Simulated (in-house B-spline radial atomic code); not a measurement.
Hg²⁺ (Z = 80), configuration [Xe] 4f14 5d10. All runs are linear response, non-relativistic, without spin-orbit coupling, computed with an in-house B-spline radial code. Wanted, and plotted below: the lowest ¹P (full response) and ³P (Tamm-Dancoff) excitations, 5d→6p, by B97-1, BHandHLYP, BLYP, BP86, CAM-B3LYP, HSE06, LC-wPBE, PBE0, RPBE, TDHF and wB97X, with each method's ionisation threshold.

The ¹P energy runs from 15.9 eV (BLYP) to 18.2 eV (TDHF), the ³P energy from 14.8 eV (BLYP) to 16.9 eV (TDHF). The gap between the two (full singlet less Tamm-Dancoff triplet) is smallest for wB97X (0.759 eV) and largest for TDHF (1.32 eV). The thresholds spread from 29.5 eV to 36.5 eV. Relativity, absent here, matters at this nuclear charge. Spin-orbit splitting, absent here, is large and would split and mix these terms.

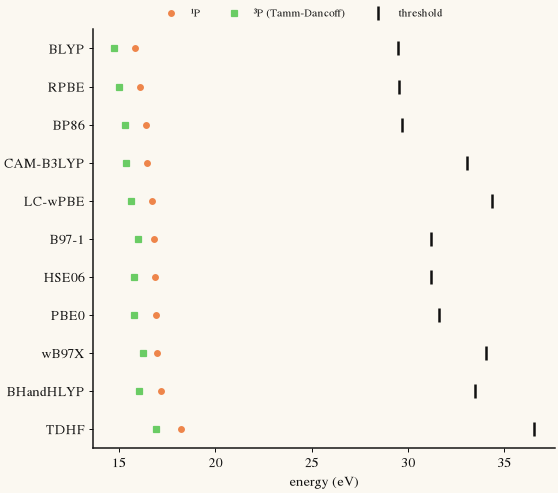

Time and hardware: 10 timed runs behind this needed 9.5 to 15 s of wall time each (median 12 s), on one thread of Arm Neoverse N1. The hosts were shared with other jobs, which can slow a run.
